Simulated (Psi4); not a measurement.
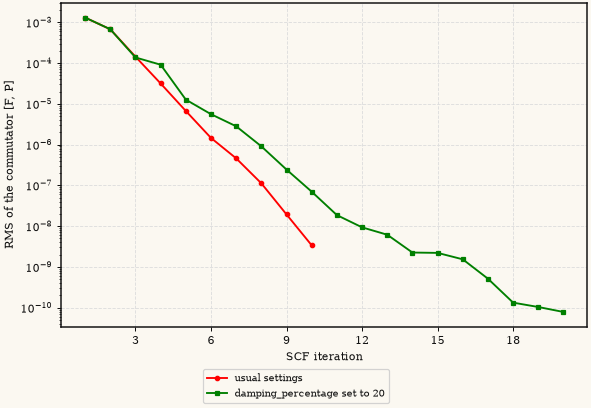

Two SCF runs that differ in one setting.
- system: diborane mono F
- method: Psi4 1.11, RHF SOS-MP2, aug-cc-pV(T+d)Z

How did each SCF end?

Answer. “usual settings” converged in 10 iterations. “damping_percentage set to 20” converged in 20 iterations. Damping keeps part of the old density at each step, which slows an SCF that didn't need it. Both end at the same energy within 1 meV.

Two timed runs behind this (inputs of 8 atoms; both unconverged or failed) lasted 3.4 min of wall time each, on one thread of Intel Xeon at 2.6 GHz (Ice Lake). The hosts were shared, so the times are rough.
